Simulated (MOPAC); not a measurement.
**RM1 (COSMO ε = 200, solvent radius 2 angstrom, surface segments 32) run of C3HNO2 (SMILES N#CC1OC1=O)**

Aim: the vertical singlet–triplet gap of C3HNO2 at RM1 (COSMO ε = 200, solvent radius 2 angstrom, surface segments 32), from 2 runs. The job is set up through an ASE script.

The results are computed with MOPAC 23.2.5.

6 further runs of the same task are left out: 2 that didn't finish, 4 set aside as unsound or not needed.

### Step 1. Starting point

The species is C3HNO2 (7 atoms), meant as a singlet with charge 0. As SMILES, `N#CC1OC1=O`. Geometry: relaxed at GFN2-xTB.

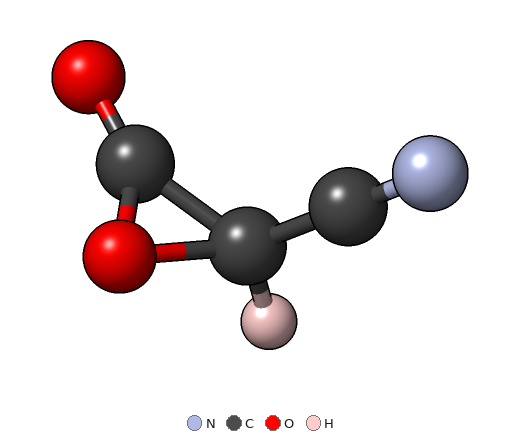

The structure, seen from a chosen angle (nitrogen light blue, carbon dark grey, oxygen red, hydrogen pink).

### Step 2. The energy at RM1 (COSMO ε = 200, solvent radius 2 angstrom, surface segments 32)

Input file mol.xyz:

```xyz
7

N      0.389720    -1.952490     1.479680
C      0.390420    -1.116520     0.700540
C      0.406230    -0.050850    -0.244240
O     -0.758090     0.048780    -1.154850
C     -0.659130     0.972000    -0.254460
O     -1.127090     1.945230     0.196770
H      1.357930     0.153850    -0.723440
```

Input file mopac_ase.py:

```python
from ase.calculators.mopac import MOPAC
from ase.io import read

atoms = read("mol.xyz")
mopac = MOPAC(label="job", method="RM1", task="1SCF GRADIENTS MULLIK EPS=200 RSOLV=2.0 NSPA=32 PL THREADS=1 AUX(PRECISION=6)")
atoms.calc = mopac
epot = atoms.get_potential_energy()
print("energy / eV: %.6f" % epot)
print("forces (eV/A):")
for sym, f in zip(atoms.get_chemical_symbols(), atoms.get_forces()):
    print(f"{sym:2s} {f[0]:10.5f} {f[1]:10.5f} {f[2]:10.5f}")
print("dipole (e A):", atoms.get_dipole_moment().round(4))
homo, lumo = mopac.get_homo_lumo_levels()
print(f"HOMO {homo:.3f} eV, LUMO {lumo:.3f} eV, gap {lumo - homo:.3f} eV")
```

The run is started by

```console
$ export ASE_MOPAC_COMMAND="mopac PREFIX.mop > /dev/null 2>&1"
$ python mopac_ase.py
```

The log of the run:

```text
energy / eV: 0.482338
forces (eV/A):
N     0.06027   -1.25495    1.14142
C    -0.24464    0.87135   -0.96546
C    -0.23185    0.10298   -0.15945
O    -0.58206   -2.64950   -2.48072
C     1.39867    1.09761    2.30646
O    -1.32236    1.84453    0.49027
H     0.92198   -0.01202   -0.33252
dipole (e A): [ 0.3954  0.2026 -0.4126]
HOMO -11.267 eV, LUMO 0.393 eV, gap 11.660 eV
```

The calculator wrote job.mop:

```
RM1 1SCF GRADIENTS MULLIK EPS=200 RSOLV=2.0 NSPA=32 PL THREADS=1 AUX(PRECISION=6) DISP RELSCF=0.0001 
Title: ASE calculation

 N  0.38972 1 -1.95249 1 1.47968 1
 C  0.39042 1 -1.11652 1 0.70054 1
 C  0.40623 1 -0.05085 1 -0.24424 1
 O  -0.75809 1 0.04878 1 -1.15485 1
 C  -0.65913 1 0.972 1 -0.25446 1
 O  -1.12709 1 1.94523 1 0.19677 1
 H  1.35793 1 0.15385 1 -0.72344 1
```

It took 1.1 s on 1 thread of Arm Neoverse N1, shared host.

### Step 3. The triplet, same level

mol.xyz is that of step 2.

Input file job.py:

```python
from ase.calculators.mopac import MOPAC
from ase.io import read

molecule = read("mol.xyz")
pm = MOPAC(label="job", method="RM1", task="1SCF GRADIENTS PL EPS=200 RSOLV=2.0 MULLIK OPEN(2,2) NSPA=32 AUX(PRECISION=6) THREADS=1 TRIPLET")
molecule.calc = pm
epot = molecule.get_potential_energy()
print("E =", round(epot, 6), "eV")
print("dipole (e A):", molecule.get_dipole_moment().round(4))
```

The run is started by

```console
$ export ASE_MOPAC_COMMAND="mopac PREFIX.mop > /dev/null 2>&1"
$ python job.py
```

The log of the run:

```text
E = 4.001821 eV
dipole (e A): [ 0.6073 -0.0485 -0.3389]
```

The calculator wrote job.mop:

```
RM1 1SCF GRADIENTS PL EPS=200 RSOLV=2.0 MULLIK OPEN(2,2) NSPA=32 AUX(PRECISION=6) THREADS=1 TRIPLET DISP RELSCF=0.0001 
Title: ASE calculation

 N  0.38972 1 -1.95249 1 1.47968 1
 C  0.39042 1 -1.11652 1 0.70054 1
 C  0.40623 1 -0.05085 1 -0.24424 1
 O  -0.75809 1 0.04878 1 -1.15485 1
 C  -0.65913 1 0.972 1 -0.25446 1
 O  -1.12709 1 1.94523 1 0.19677 1
 H  1.35793 1 0.15385 1 -0.72344 1
```

It took 2.6 s on 1 thread of Arm Neoverse N1, shared host.

### Step 4. Outcome

Level: RM1 (COSMO ε = 200, solvent radius 2 angstrom, surface segments 32).

| quantity | value |
| --- | --- |
| singlet: total energy | -45.15776 Eh |
| singlet: dipole moment | 2.91 D |
| singlet: HOMO energy | -11.27 eV |
| singlet: LUMO energy | 0.39 eV |
| singlet: HOMO–LUMO gap | 11.66 eV |
| singlet: heat of formation at this unrelaxed shape | 11.1 kcal/mol |
| singlet: largest force on an atom | 3.676 eV/Å |
| triplet: total energy | -45.02842 Eh |
| triplet: dipole moment | 3.35 D |
| triplet: heat of formation at this unrelaxed shape | 92.3 kcal/mol |
| triplet: largest force on an atom | 6.079 eV/Å |
| vertical energy of the triplet above the singlet | 3.519 eV |

In words: At this shape the triplet lies 3.52 eV (340 kJ/mol) above the singlet. The largest force (singlet) is 3.68 eV/Å: the shape isn't a stationary point for this species at this level. Mulliken charges (singlet) run from -0.30 on O6 to +0.48 on C5.
